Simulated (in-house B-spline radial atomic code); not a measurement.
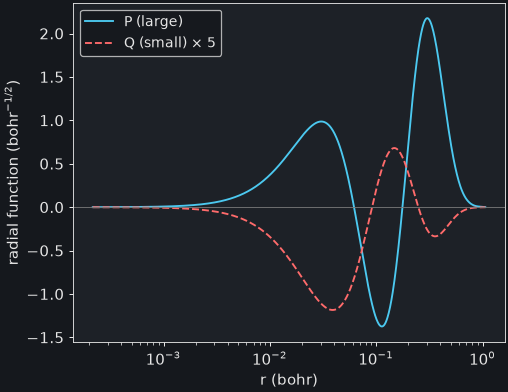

The neptunium ion Np⁶⁰⁺; electrons: [Ar] 3d10 4s2 4p3 (open shells shared over both j by 2j + 1). Computed with an in-house B-spline radial code: Dirac-Hartree-Fock, average of configuration, Fermi nucleus, basis-set limit.

The plot shows the large and small radial components of the 4p3/2 spinor.

What does the plot show?

Answer. The spinor has κ = −2: the large component has l = 1 and 2 radial nodes (r = 0.0618 and 0.176 bohr), the small one has l = 2. The small component carries 0.45 % of the norm; ⟨r⟩ = 0.303 bohr and the eigenvalue is −3954 eV.

Time and hardware: a run of the calculation behind this took 0.65 s (wall time) on one thread (processor not recorded).
